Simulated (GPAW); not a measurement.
## HfSi2N4 monolayer: dipole along the normal against field, fitted and tested on a withheld row

System: HfSi2N4 monolayer, 4 N, 2 Si and 1 Hf in the cell. Cell as run: a = 3.007, b = 3.007, c = 23.026 Å, angles 90.0, 90.0, 120.0°, 7 atoms. From the study “HfSi2N4 monolayer in an electric field”.

Method: GPAW, PAW setups; layer in a repeated cell with vacuum, relaxation of atoms and in-plane cell; induced dipole against applied field (GPAW 26.7.0). Settings shared by all rows: cutoff 500 eV. The levels nearest the Fermi level on the mesh lie 1.50 eV apart, so the slab is gapped there: the smearing puts the Fermi level inside the gap, and from either face the ionisation energy is the work function plus 0.70 eV. Both are Kohn-Sham levels on the mesh, and semilocal gaps are too small, so the affinity tends to come out too large and the ionisation energy too small. The layer's cell and atoms come from the relaxation; spin-orbit coupling and temperature are left out.

The table, with one value held back:

```
field (V/Å)  dipole along the normal (e·Å)
       -0.2                        -0.0697
       -0.1                        -0.0349
      -0.05                        -0.0174
          0                        -0.0005
       0.05                         0.0174
        0.1                              ?
        0.2                         0.0697
        0.3                         0.1045
```

Q: What dipole along the normal should the row at field = 0.1 V/Å hold? Fit a suitable law to the other rows.

**Law.** In a weak field the induced dipole is proportional to the field, so the points should lie on a straight line whose intercept is the permanent dipole. In symbols, p = c0 + c1 F, with dipole along the normal in e·Å.

**Fit.** Least squares on 7 rows: the means are 0.0285714 for F and 0.00987143 for the value; the sums about the means are Sxx = 0.179286 and Sxy = 0.0624857. So c1 = Sxy/Sxx = 0.348526 and c0 = 0.00987143 − c1 × 0.0285714 = -8.6454e-5.

```
field (V/Å)  computed       fit  computed − fit
       -0.2   -0.0697  -0.06979         0.00009
       -0.1   -0.0349  -0.03494         0.00004
      -0.05   -0.0174  -0.01751         0.00011
          0   -0.0005  -0.00009        -0.00041
       0.05    0.0174   0.01734         0.00006
        0.2    0.0697   0.06962         0.00008
        0.3    0.1045   0.10447         0.00003
```

The slope, 0.349 e Å²/V, is the response of the cell; times 14.40 eV Å it is a polarisability volume α of 5.02 Å³. Over the cell's area of 7.831 Å², 4πα/A = 8.05 Å, which in a slab model is d (1 − 1/ε).

**Prediction.** At field = 0.1 V/Å the law predicts 0.03477 e·Å. The computed value is 0.0348 e·Å, within one unit of its last digit of the prediction. The row lies between fitted rows, so this is an interpolation. The miss is of the size of the rounding of the printed values.

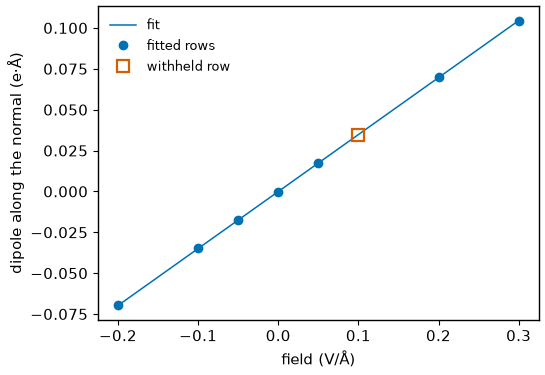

The rows, the fitted law and the withheld row.

Wall times in the study that this comes from, which may hold more runs than are used here (GPAW, whole script, PBE, HfSi2N4, 7 atoms, k-mesh 12×12, cutoff 500 eV): 8 runs, 64 s to 4 min each, on 1 thread of Arm Neoverse V1, shared host.

[Logs are printed without paths, hosts, clocks, repeated set-up lines and the standing remarks that a program may print on its own settings, such as how far it seeks lower states.]

[Hosts, paths, dates, database ids (printed as entryN), source tags and the programs' standing remarks are cut or masked in the printed files.]
